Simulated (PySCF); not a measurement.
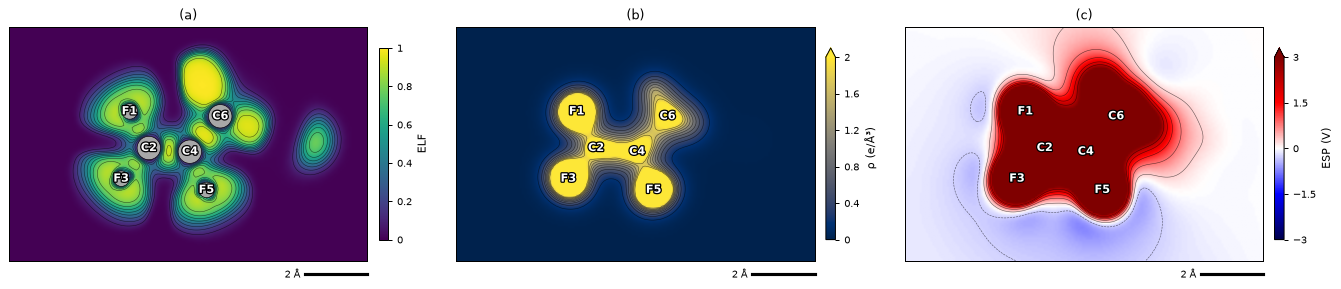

C₃H₆F₃NSi (SMILES FC(F)=C(F)CN[SiH3]). (a) electron localisation function; (b) total electron density; (c) electrostatic potential on the plane of atoms C2, C4 and F5. Grey discs cover the atomic cores in the ELF map.

Geometry: GFN2-xTB.

All numbers below come from PySCF, PBE0/pcSseg-1, SCF density, gas phase, non-relativistic.

```yaml
atoms:
  - { symbol: F, position_ang: [2.6033, 0.6975, 1.2262] }
  - { symbol: C, position_ang: [2.3493, -0.1254, 0.2127] }
  - { symbol: F, position_ang: [3.3185, -1.0203, 0.0856] }
  - { symbol: C, position_ang: [1.2682, -0.0120, -0.5475] }
  - { symbol: F, position_ang: [1.0850, -0.8923, -1.5499] }
  - { symbol: C, position_ang: [0.1454, 0.9684, -0.3307] }
  - { symbol: N, position_ang: [-0.9474, 0.3934, 0.4083] }
  - { symbol: Si, position_ang: [-2.1166, -0.6582, -0.3140] }
  - { symbol: H, position_ang: [0.5382, 1.8455, 0.1929] }
  - { symbol: H, position_ang: [-0.2301, 1.2706, -1.3108] }
  - { symbol: H, position_ang: [-0.7024, 0.2312, 1.3736] }
  - { symbol: H, position_ang: [-2.6049, 0.0862, -1.4737] }
  - { symbol: H, position_ang: [-3.1057, -0.8225, 0.7463] }
  - { symbol: H, position_ang: [-1.6015, -1.9626, -0.7463] }
```

### What do the fields say about this system?

- The plane passes through F and C nuclei.
- C–F (1.33 Å): ρ is about 2.4 e/Å³ halfway; the ELF peaks at about 0.85 between the atoms; a shared but strongly polarised pair.
- C–C (1.33 Å): ρ at the midpoint is about 2.3 e/Å³; the ELF peaks at about 0.90 between the atoms: a multiple bond.
- C–C (1.51 Å): ρ is about 1.7 e/Å³ halfway; the ELF peaks at about 0.95 between the atoms (localised, covalent bonding).
- The ELF also peaks beside F3, F5 and F1, away from the bonds: lone-pair regions.
- Outside the dense part of the molecule the potential is most negative (−0.7 V) near F5.

Run time: the PBE0/pcSseg-1 NMR shielding run behind this (14 atoms in its input) took 44 s of wall time on one thread of Arm Neoverse N1, with a peak memory of 0.78 GiB. The host was shared, so the time is rough.
